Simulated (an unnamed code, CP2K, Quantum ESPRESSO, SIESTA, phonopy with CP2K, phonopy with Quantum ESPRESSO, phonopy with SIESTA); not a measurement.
# ZrSeS (P3m1): modes at Γ in several programs

Wanted: relaxed cell and Γ modes of ZrSeS (P3m1), from more than one program.

Program: the unnamed code. Level of theory: DFT LDA, scalar-relativistic, plane waves, PAW (first level). Results are calculated unless marked as measured.

**1. The structure**

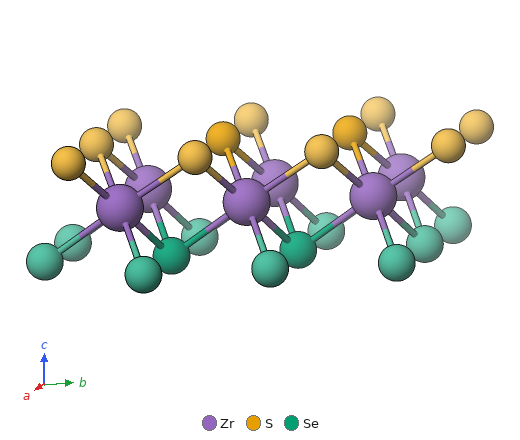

Start, viewed slightly off an axis; zirconium purple, sulfur orange, selenium teal. 1×2×1 cells are drawn. Some periodic images of atoms are drawn too.

The cell holds 3 atoms: 1 Zr, 1 S and 1 Se. Cell: a = 3.750 Å, b = 3.750 Å, c = 20.000 Å, α = 90.0°, β = 90.0°, γ = 120.0°. Vacuum lies along c.

**2. A probe with smearing**

A cheap run with smearing and empty bands tells whether the crystal has a gap, which sets the smearing width and the k meshes later on.

The input, input.yaml:

```yaml
crystal:
  lattice:
    - [3.75, 0.0, 0.0]
    - [-1.875, 3.2476, 0.0]
    - [0.0, 0.0, 20.0]
  atoms:
    - { symbol: Zr, position: [0.0, 0.0, 0.5] }
    - { symbol: S, position: [0.333333, 0.666667, 0.575] }
    - { symbol: Se, position: [0.666667, 0.333333, 0.42] }
  periodic: [true, true, false]
kpoints:
  mp_grid: { grid: [6, 6, 1] }
hamiltonian:
  xc: lda
scf:
  occupations: { method: gaussian, width: 0.1 }
output:
  forces: true
  stress: true
  eigenvalues: true
```

Run with:

```bash
dft run input.yaml --threads 2 --pin off --max-ram 5120MiB --backend cpu --events-out ev --progress --plain --runs-dir out
```

Numbers of over 12 decimals in the logs are rounded to 6 here.

What it wrote:

```text
Warning: crystal.periodic: the lattice vector that does not repeat stood 0.000° off the slab's normal, 20.000 Å along it as the deck builds it. The run solves the slab on a vector along the normal, 30.000 Å long, with every atom where it was (on the deck's vector they left 16.90 Å outside them, and the widest stretch free of ions among them is 1.60 Å). A fractional position that the run reports is one of the run's ce [...]
Warning: the atoms were moved onto the symmetric positions of the space group found under crystal.symmetry.tolerance 1.0e-5 (fractional; no operation is sought that the atoms, as they stand in a round, miss by more than twice it, and no atom is moved by as much as it), and the run uses the moved positions. Before a round's move an operation carried an atom to 3.75e-6 Å from where it should land, the largest such dist [...]
[...]
E_core_change = 2.740961  (= ΣΔE_core)
  E_smearing   = -0.000000  (= −TS)
  E_closure    = -0.000000  (closes the sum)
  Σ components = -10334.322772   (vs F -10334.322772, Δ=0.00e0)
--- Forces (eV/Å), atoms counted from 1 ---
  atom   1  Zr     0.00000000    -0.00000000     0.93691196
  atom   2  S      0.00000000    -0.00000000    -1.37592047
  atom   3  Se     0.00000000     0.00000000     0.43810753
  max |Σ_I F_I| component: 9.01e-4 eV/Å
--- 2D stress c σ (N/m, compression-positive) ---
       -3.945126       0.000000       0.000000
        0.000000      -3.945126       0.000000
        0.000000       0.000000       0.000000
  P = ½ c Tr σ = -3.9451 N/m
--- Band table (eV; the first three rows and the last of 7) ---
  k-point 0: bands = [... 13 lower, -8.6633, -7.2342, -6.1835, -6.1835, -4.9289, -4.9289, -4.2989, -1.5797]
  k-point 1: bands = [... 13 lower, -8.5440, -7.6979, -6.8229, -6.7916, -4.9711, -4.2210, -3.8533, -2.3811]
  k-point 2: bands = [... 13 lower, -8.7191, -8.4846, -7.2190, -7.1749, -5.3840, -3.5974, -3.3373, -1.7222]
  k-point 6: bands = [... 13 lower, -9.4536, -8.1812, -8.1401, -8.0085, -4.1905, -3.6784, -3.5588, -1.6699]
[key lines of the parts left out:]
SCF converged after 9 iterations
Free energy (F): -10334.322772 eV
Fermi energy:    -5.874209 eV
```

Wall time 3.1 s (2 threads of Arm Neoverse V1, shared host); peak memory 0.46 GiB; 6 s of CPU time.

Worked out from the results:

| Property | Result |
| --- | --- |
| gap on the k-mesh | 0.6249 eV |
| area per atom | 4.059 Å² |

A gap of 0.62 eV opens on this mesh, so the crystal is taken as an insulator.

**3. Rough relaxation**

The start is far from rest, so a first relaxation with loose thresholds takes it most of the way.

input.yaml, as its differences from that of step 2:

```diff
@@ -20 +20,6 @@
   eigenvalues: true
+relax:
+  adjacent_minimum: "off"
+  f_tol: 0.05
+  max_steps: 80
+  cell: { stress_2d_tol: 0.02 }
```

What it wrote:

```text
[...]
Crystal: 3 atoms, lattice volume = 365.355 Å³
Basis set: ecut = 420 eV, 7157 PW (Γ)
Bands: 21, of which v1, the nominal top of the filled ones, is band 17 counted from 1 (16 counted from 0)
Symmetry: 6 space group operations
[...]
k-points: 7 of 36 (time reversal used)
[...]
SCF iter   1: F=—  HF=-10334.332057 eV  |F-HF|=—  |Δ(HF+E_count)|=         —  Δρ=2.77e-3  dr2=8.33e-2  ethr=1.77e-3  ⟨swp⟩=10.7  Hψ=1037  notcnv=0
[...]
SCF iter   9: F=-10334.322772 eV  HF=-10334.322772 eV  |F-HF|=1.77e-9  |Δ(HF+E_count)|=   3.91e-8  Δρ=1.35e-6  dr2=5.19e-9  ethr=2.94e-10  ⟨swp⟩=10.6  Hψ=824  notcnv=0
SCF 1 converged in 9 iterations: F = -10334.322772 eV  dr2 = 5.19e-9
[...]
0.000000       0.003697      -0.000000
       -0.000000      -0.000000       0.000000
  P = ½ c Tr σ = 0.0037 N/m
--- Band table (eV; the first three rows and the last of 7) ---
  k-point 0: bands = [... 13 lower, -8.9323, -7.2301, -5.9292, -5.9292, -4.7907, -4.7907, -3.9679, -1.1109]
  k-point 1: bands = [... 13 lower, -8.7977, -7.6190, -6.7293, -6.6217, -4.7966, -3.9613, -3.5273, -1.9745]
  k-point 2: bands = [... 13 lower, -8.8037, -8.7070, -7.1246, -7.0162, -5.2273, -3.2761, -3.0270, -1.2278]
  k-point 6: bands = [... 13 lower, -9.5083, -8.2623, -8.0468, -7.9726, -4.0140, -3.4375, -3.1885, -1.1933]
--- Relaxed structure (5 steps of the walk, 5 accepted, 1 SCFs on fresh bases) ---
  F+E_penalty+E_count = -10334.47867112 eV   max|allowed force component| = 2.455e-2 eV/Å   (the final SCF, on the basis selected at the relaxed cell)
  cell:  # Å, volume = 348.9451 Å³
    - [3.664819, 0.0, 0]
    - [-1.832410, 3.173827, 0]
    - [0, 0, 30.0]
  atoms:
    - { symbol: Zr, position: [0, 0, 0.334836] }
    - { symbol: S, position: [0.333333, 0.666667, 0.380809] }
    - { symbol: Se, position: [0.666667, 0.333333, 0.281021] }
[key lines of the parts left out:]
SCF converged after 9 iterations
Free energy (F): -10334.478671 eV
Fermi energy:    -5.667359 eV
```

Run time: 22 s. Hardware: 2 threads; peak memory 0.51 GiB.

Relaxation path:

| step | energy less that of the first step (eV) | largest force component (eV/Å) | volume (Å³) |
| --- | --- | --- | --- |
| 1 | 0.0000 | 1.3756 | 365.36 |
| 2 | -0.0582 | 1.1804 | 357.54 |
| 3 | -0.1536 | 0.1044 | 352.84 |
| 4 | -0.1561 | 0.0630 | 349.77 |
| 5 | -0.1564 | 0.0247 | 348.95 |
| 6* | -0.1559 | 0.0245 | 348.95 |

Relaxation steps marked * repeat the geometry before them on a plane-wave basis chosen anew for their cell, so energy and pressure can jump there.

Forces are held to the 6 operations that the run works with; a distortion that breaks them can't arise in this run.

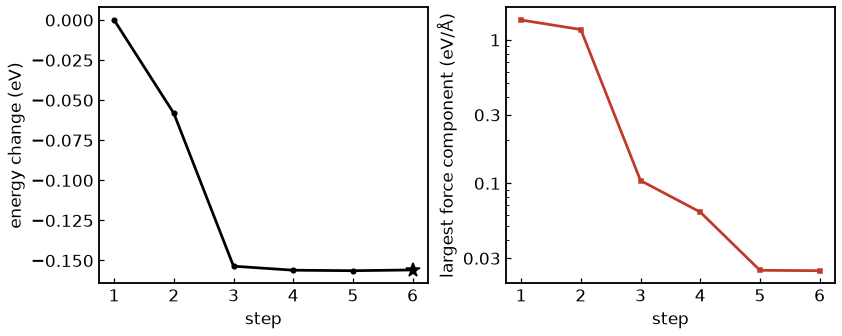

Energy and largest force along the relaxation. Stars mark steps on a basis chosen anew.

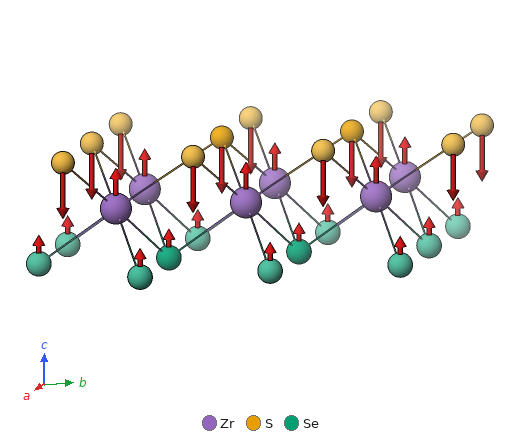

Displacements in the relaxation, exaggerated, measured against the changing cell; the longest in the cell stands for 0.08 Å. 1×2×1 cells are drawn. Some periodic images of atoms are drawn too.

| cell as run | before | after | change |
| --- | --- | --- | --- |
| a (Å) | 3.750 | 3.665 | -2.3 % |
| b (Å) | 3.750 | 3.665 | -2.3 % |

The atoms that moved most (Å, along periodic axes as changes of fractional coordinates times the final cell, across vacuum about the mean position):

| atom | dx | dy | dz | length |
| --- | --- | --- | --- | --- |
| S2 | 0.000 | 0.000 | -0.076 | 0.076 |
| Zr1 | 0.000 | 0.000 | 0.045 | 0.045 |
| Se3 | 0.000 | 0.000 | 0.031 | 0.031 |

Final coordinates:

```cif
data_structure
_symmetry_space_group_name_H-M 'P 1'
_symmetry_Int_Tables_number 1
_cell_length_a 3.6648
_cell_length_b 3.6648
_cell_length_c 30.0000
_cell_angle_alpha 90.000
_cell_angle_beta 90.000
_cell_angle_gamma 120.000
_cell_volume 348.95
loop_
_atom_site_label
_atom_site_type_symbol
_atom_site_fract_x
_atom_site_fract_y
_atom_site_fract_z
_atom_site_occupancy
Zr1 Zr 0.00000 0.00000 0.33484 1
S2 S 0.33333 0.66667 0.38081 1
Se3 Se 0.66667 0.33333 0.28102 1
```

Numbers from this step:

| Quantity | Value |
| --- | --- |
| gap on the k-mesh | 0.5309 eV |
| area per atom | 3.877 Å² |

**4. Relaxation**

Harmonic phonons need atoms free of forces, and the cell at zero pressure is wanted, so the reference level first brings cell and atoms to rest.

The input, input.yaml:

```yaml
crystal:
  lattice:
    - [3.6648194852, 0.0, 0.0]
    - [-1.8324097426, 3.1738267745, 0.0]
    - [0.0, 0.0, 30.0]
  atoms:
    - { symbol: Zr, position: [0.0, 0.0, 0.3348364636] }
    - { symbol: S, position: [0.3333333333, 0.6666666667, 0.3808091763] }
    - { symbol: Se, position: [0.6666666667, 0.3333333333, 0.2810210268] }
  periodic: [true, true, false]
kpoints:
  mp_grid: { grid: [9, 9, 1] }
hamiltonian:
  xc: lda
scf:
  occupations: { method: gaussian, width: 0.02 }
output:
  forces: true
  stress: true
  eigenvalues: true
  write_density: true
  write_potential: true
  elf: true
  volumetric_format: npy
relax:
  adjacent_minimum: "off"
  f_tol: 0.005
  max_steps: 80
  cell: { stress_2d_tol: 0.02 }
```

What it wrote:

```text
[...]
Crystal: 3 atoms, lattice volume = 348.945 Å³
Basis set: ecut = 420 eV, 6785 PW (Γ)
Bands: 21, of which v1, the nominal top of the filled ones, is band 17 counted from 1 (16 counted from 0)
Symmetry: 6 space group operations
[...]
k-points: 12 of 81 (time reversal used)
[...]
SCF iter   1: F=—  HF=-10334.506578 eV  |F-HF|=—  |Δ(HF+E_count)|=         —  Δρ=2.89e-3  dr2=7.59e-2  ethr=1.77e-3  ⟨swp⟩=14.2  Hψ=1946  notcnv=0
[...]
SCF iter   8: F=-10334.496872 eV  HF=-10334.496872 eV  |F-HF|=4.78e-8  |Δ(HF+E_count)|=   2.17e-7  Δρ=4.53e-6  dr2=3.48e-8  ethr=2.94e-10  ⟨swp⟩=18.3  Hψ=2587  notcnv=0
SCF 1 converged in 8 iterations: F = -10334.496872 eV  dr2 = 3.48e-8
[...]
relax step   1: F+E_penalty+E_count = -10334.49687172 eV  Δ(F+E_penalty+E_count) = +0.000e0 eV  max|allowed force component| = 4.590e-2 eV/Å  Δτ_max = 0.0000 Å  P = -0.133 N/m  Ω = 348.945 Å³  fix = [c, alpha, beta]  reactions: c -0.000 N/m  (8 SCF iters, dr2 threshold 1.00e-7 eV, accepted)
[...]
relax step   2: F+E_penalty+E_count = -10334.49685227 eV  Δ(F+E_penalty+E_count) = +1.945e-5 eV  max|allowed force component| = 9.133e-2 eV/Å  Δτ_max = 0.0137 Å  P = -0.122 N/m  Ω = 347.346 Å³  energy of the carried Pulay correction = +4.948e-5 eV  fix = [c, alpha, beta]  (7 SCF iters, dr2 threshold 1.32e-7 eV, rejected (line search))
[...]
relax step   4: F+E_penalty+E_count = -10334.49730606 eV  Δ(F+E_penalty+E_count) = -3.471e-5 eV  max|allowed force component| = 1.339e-3 eV/Å  Δτ_max = 0.0018 Å  P = +0.006 N/m  Ω = 347.478 Å³  energy of the carried Pulay correction = +4.536e-5 eV  fix = [c, alpha, beta]  reactions: c +0.000 N/m  (6 SCF iters, dr2 threshold 2.33e-8 eV, accepted)
[...]
relax step   5: F+E_penalty+E_count = -10334.49725962 eV  Δ(F+E_penalty+E_count) = +4.643e-5 eV  max|allowed force component| = 1.330e-3 eV/Å  Δτ_max = 0.0000 Å  P = +0.006 N/m  Ω = 347.478 Å³  fix = [c, alpha, beta]  reactions: c +0.000 N/m  stress off target by 6.01e-3 N/m on what of the cell is left free  SCF on the basis re-selected at this cell (its energy is not comparable with the rows above)  (9 SCF iters)
[...]
WARN: The output density's exchange-correlation potential varies sharply where the density is thin. Do not read a vacuum level from v_tot or v_xc, or from such a field of the output density. On a cell that repeats whose density bears no net charge and no dipole along the vacuum's axis use v_es (v_loc + v_h of the components); under efield.dipole_correction with no amplitude use v_es + v_field, which holds any externa [...]
SCF converged after 9 iterations
Free energy (F): -10334.497260 eV
[...]
Internal energy: -10334.497260 eV  (E = F + TS)
E sigma→0 (E₀):  -10334.497260 eV
Fermi energy:    -5.646587 eV
[...]
--- Forces (eV/Å), atoms counted from 1 ---
  atom   1  Zr     0.00000000    -0.00000000     0.00155153
  atom   2  S      0.00000000    -0.00000000     0.00026779
  atom   3  Se     0.00000000     0.00000000    -0.00108543
  max |Σ_I F_I| component: 7.34e-4 eV/Å
--- 2D stress c σ (N/m, compression-positive) ---
        0.006012       0.000000       0.000000
        0.000000       0.006012       0.000000
        0.000000       0.000000       0.000000
  P = ½ c Tr σ = 0.0060 N/m
--- Band table (eV; the first three rows and the last of 12) ---
  k-point 0: bands = [... 13 lower, -8.9104, -7.2461, -5.9103, -5.9103, -4.7676, -4.7676, -3.9698, -1.1011]
  k-point 1: bands = [... 13 lower, -8.8431, -7.0389, -6.7581, -6.3280, -4.6866, -4.2833, -3.7247, -1.7100]
  k-point 2: bands = [... 13 lower, -8.7190, -8.2830, -6.8159, -6.7274, -4.9393, -3.6429, -3.3483, -1.9507]
  k-point 11: bands = [... 13 lower, -9.5048, -8.2698, -8.0508, -7.9809, -3.9726, -3.4261, -3.1821, -1.1647]
--- Relaxed structure (4 steps of the walk, 3 accepted, 1 SCFs on fresh bases) ---
[...]
cell:  # Å, volume = 347.4784 Å³
    - [3.657110, -2.853265572719799e-19, 0]
    - [-1.828555, 3.167150, 0]
    - [0, 0, 30.0]
  atoms:
    - { symbol: Zr, position: [0, 0, 0.334891] }
    - { symbol: S, position: [0.333333, 0.666667, 0.380972] }
    - { symbol: Se, position: [0.666667, 0.333333, 0.280804] }
```

Run time: 31 s. Hardware: 2 threads; peak memory 0.52 GiB.

Relaxation path:

| step | energy less that of the first step (eV) | largest force component (eV/Å) | volume (Å³) |
| --- | --- | --- | --- |
| 1 | 0.0000 | 0.0459 | 348.95 |
| 2 | 0.0000 | 0.0913 | 347.35 |
| 3 | -0.0004 | 0.0193 | 347.78 |
| 4 | -0.0004 | 0.0013 | 347.48 |
| 5* | -0.0004 | 0.0013 | 347.48 |

Relaxation steps marked * repeat the geometry before them on a plane-wave basis chosen anew for their cell, so energy and pressure can jump there. Relaxation step 2 was tried and not accepted.

Forces are held to the 6 operations that the run works with; a distortion that breaks them can't arise in this run.

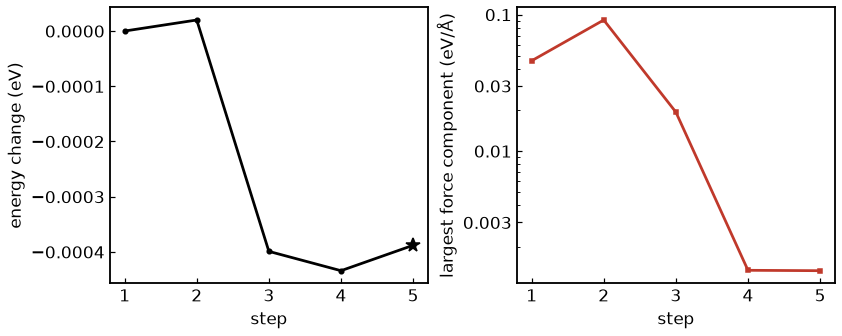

Energy and largest force along the relaxation. Stars mark steps on a basis chosen anew.

| cell as run | before | after | change |
| --- | --- | --- | --- |
| a (Å) | 3.665 | 3.657 | -0.2 % |
| b (Å) | 3.665 | 3.657 | -0.2 % |

Final coordinates:

```cif
data_structure
_symmetry_space_group_name_H-M 'P 1'
_symmetry_Int_Tables_number 1
_cell_length_a 3.6571
_cell_length_b 3.6571
_cell_length_c 30.0000
_cell_angle_alpha 90.000
_cell_angle_beta 90.000
_cell_angle_gamma 120.000
_cell_volume 347.48
loop_
_atom_site_label
_atom_site_type_symbol
_atom_site_fract_x
_atom_site_fract_y
_atom_site_fract_z
_atom_site_occupancy
Zr1 Zr 0.00000 0.00000 0.33489 1
S2 S 0.33333 0.66667 0.38097 1
Se3 Se 0.66667 0.33333 0.28080 1
```

Worked out from the results:

```yaml
gap_on_the_k_mesh: 0.5282 eV
area_per_atom: 3.861 Å²
```

**5. Tight relaxation**

Linear response wants forces and stress near zero, so the relaxation is tightened. Mesh or smearing change with it, which can move the cell a little.

input.yaml, the sections that differ from step 4:

```yaml
crystal:
  lattice:
    - [3.6571095058, 0.0, 0.0]
    - [-1.8285547529, 3.1671497364, 0.0]
    - [0.0, 0.0, 30.0]
  atoms:
    - { symbol: Zr, position: [0.0, 0.0, 0.3348910142] }
    - { symbol: S, position: [0.3333333333, 0.6666666667, 0.3809719818] }
    - { symbol: Se, position: [0.6666666667, 0.3333333333, 0.2808036707] }
  periodic: [true, true, false]
scf:
  occupations: { method: fixed }
relax:
  adjacent_minimum: "off"
  f_tol: 0.001
  max_steps: 60
  cell: { stress_2d_tol: 0.002 }
# kpoints, hamiltonian, output: as in step 4
```

What it wrote:

```text
[...]
Crystal: 3 atoms, lattice volume = 347.478 Å³
Basis set: ecut = 420 eV, 6701 PW (Γ)
Bands: 21, of which v1, the nominal top of the filled ones, is band 17 counted from 1 (16 counted from 0)
Symmetry: 6 space group operations
[...]
k-points: 12 of 81 (time reversal used)
[...]
SCF iter   1: F=—  HF=-10334.507288 eV  |F-HF|=—  |Δ(HF+E_count)|=         —  Δρ=2.90e-3  dr2=7.82e-2  ethr=1.77e-3  ⟨swp⟩=6.8  Hψ=1353  notcnv=0  defer=22
[...]
SCF iter   8: F=-10334.497260 eV  HF=-10334.497260 eV  |F-HF|=5.25e-8  |Δ(HF+E_count)|=   1.19e-7  Δρ=4.21e-6  dr2=3.04e-8  ethr=2.94e-10  ⟨swp⟩=25.6  Hψ=3052  notcnv=0
SCF 1 converged in 8 iterations: F = -10334.497260 eV  dr2 = 3.04e-8
[...]
relax step   1: F+E_penalty+E_count = -10334.49725962 eV  Δ(F+E_penalty+E_count) = +0.000e0 eV  max|allowed force component| = 1.347e-3 eV/Å  Δτ_max = 0.0000 Å  P = +0.006 N/m  Ω = 347.478 Å³  fix = [c, alpha, beta]  reactions: c +0.000 N/m  (8 SCF iters, dr2 threshold 1.00e-7 eV, accepted)
[...]
relax step   2: F+E_penalty+E_count = -10334.49725863 eV  Δ(F+E_penalty+E_count) = +9.902e-7 eV  max|allowed force component| = 2.092e-3 eV/Å  Δτ_max = 0.0002 Å  P = -0.003 N/m  Ω = 347.511 Å³  energy of the carried Pulay correction = -1.023e-6 eV  fix = [c, alpha, beta]  reactions: c -0.000 N/m  (6 SCF iters, dr2 threshold 1.13e-10 eV, accepted)
[...]
relax step   4: F+E_penalty+E_count = -10334.49726062 eV  Δ(F+E_penalty+E_count) = -2.021e-6 eV  max|allowed force component| = 4.627e-4 eV/Å  Δτ_max = 0.0000 Å  P = -0.000 N/m  Ω = 347.519 Å³  fix = [c, alpha, beta]  reactions: c -0.000 N/m  stress off target by 2.17e-5 N/m on what of the cell is left free  SCF on the basis re-selected at this cell (its energy is not comparable with the rows above)  (9 SCF iters)
basis re-selected at this cell: Δ(F+E_penalty+E_count) = -2.021e-6 eV, ΔP = -0.000 N/m vs the last step (what re-selecting the basis moved, of the pressure what is left beyond the Pulay correction that the steps carried, after the strain that the cell walked since its last selection, with what the two solves' SCF thresholds leave and, on support functions, any second-order correction that the steps lacked; it is no m [...]
[...]
SCF converged after 9 iterations
Free energy (F): -10334.497261 eV
[...]
Internal energy: -10334.497261 eV  (E = F + TS)
E sigma→0 (E₀):  -10334.497261 eV
Fermi energy:    -5.910529 eV
[...]
--- Forces (eV/Å), atoms counted from 1 ---
  atom   1  Zr     0.00000000     0.00000000    -0.00004266
  atom   2  S      0.00000000     0.00000000     0.00070760
  atom   3  Se    -0.00000000     0.00000000     0.00006971
  max |Σ_I F_I| component: 7.35e-4 eV/Å
--- 2D stress c σ (N/m, compression-positive) ---
       -0.000022       0.000000      -0.000000
        0.000000      -0.000022      -0.000000
       -0.000000      -0.000000      -0.000000
  P = ½ c Tr σ = -0.0000 N/m
--- Band table (eV; the first three rows and the last of 12) ---
  k-point 0: bands = [... 13 lower, -8.9110, -7.2458, -5.9105, -5.9105, -4.7679, -4.7679, -3.9696, -1.1016]
  k-point 1: bands = [... 13 lower, -8.8436, -7.0389, -6.7581, -6.3281, -4.6869, -4.2837, -3.7245, -1.7103]
  k-point 2: bands = [... 13 lower, -8.7196, -8.2828, -6.8160, -6.7273, -4.9393, -3.6434, -3.3484, -1.9510]
  k-point 11: bands = [... 13 lower, -9.5044, -8.2696, -8.0506, -7.9808, -3.9734, -3.4266, -3.1823, -1.1654]
--- Relaxed structure (3 steps of the walk, 3 accepted, 1 SCFs on fresh bases) ---
[...]
cell:  # Å, volume = 347.5192 Å³
    - [3.657324, 0.0, 0]
    - [-1.828662, 3.167336, 0]
    - [0, 0, 30.0]
  atoms:
    - { symbol: Zr, position: [0, 0, 0.334893] }
    - { symbol: S, position: [0.333333, 0.666667, 0.380968] }
    - { symbol: Se, position: [0.666667, 0.333333, 0.280805] }
```

Elapsed: 25 s, on 2 threads; peak memory 0.52 GiB; 48 s of CPU time.

Little changed from the start: no atom moved by 0.005 Å and no cell edge by 0.1 %.

Numbers from this step:

```yaml
gap_on_the_k_mesh: 0.5288 eV
```

(Part 1 of 3 ends here.)

[Host names and launcher messages were left out of these logs when they were recorded.]

[Logs are printed without paths, hosts, clocks, repeated set-up lines and the standing remarks that a program may print on its own settings, such as how far it seeks lower states.]

[Hosts, paths, dates, database ids (printed as entryN), source tags and the programs' standing remarks are cut or masked in the printed files.]

[This study's Quantum ESPRESSO runs used version 7.5.]
